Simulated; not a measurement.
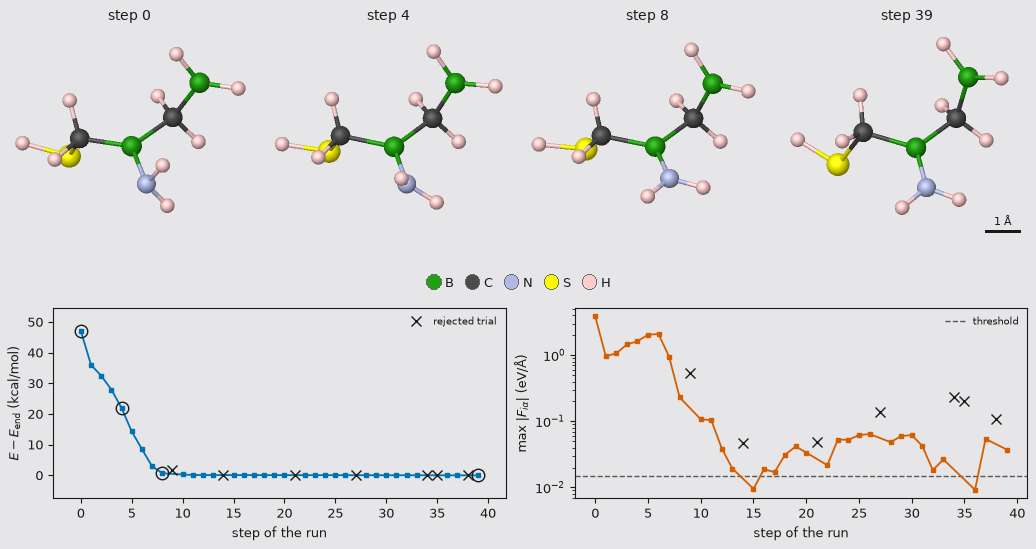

Frames of a relaxation of C₂H₉B₂NS, marked on the history of the run. Style: ball-and-stick. Shown from a free direction.

The run was meant to prepare an end point of a later path (torsion) calculation, from a guessed geometry; whether the relaxed structure still is that end point isn't judged here.

Computed with RKS BHLYP/6-31G. Settings: no spin polarisation; force threshold 0.015 eV/Å; at most 40 steps.

### What happens along the run?

The relaxation stopped without meeting its thresholds, so the last structure isn't shown to be converged. It used up its limit of 40 steps. An H atom moves most after the best rigid fit: 1.77 Å. Largest moves by element: H 1.77 Å, S 0.55 Å, N 0.38 Å, C 0.31 Å, B 0.30 Å. Some distances before and after: B–N 1.544 → 1.396 Å, B–C 1.616 → 1.549 Å, C–H 1.150 → 1.086 Å, C–S 1.841 → 1.905 Å. Among the angles between lasting bonds that change: B–N–H 104.5° → 122.9°, B–N–H 110.0° → 122.8°, H–B–H 123.7° → 117.4°. Among other motions, groups turn about B–C by about 30°, B–C by about 25°. After 32 accepted moves (39 points after the start) the energy has fallen by 47.1 kcal/mol. Largest force component: 3.9 eV/Å at the start, 0.037 eV/Å at the end. The line search rejected the trial steps at points 9, 14, 21, 27, 34, 35, 38 of the run, counted from 0. The forces were under the threshold at step 15 (counted from 0), but the run went on from there. Cost: 4.2 min on 1 thread of Arm Neoverse V1, with other jobs on the host, peak memory 0.19 GiB. From step 0 to 4: an H atom moves most (0.71 Å), energy −25.1 kcal/mol. From step 4 to 8: an H atom moves most (0.74 Å), energy −21.2 kcal/mol. From step 8 to 39: the S atom moves most (0.61 Å), energy −0.71 kcal/mol.
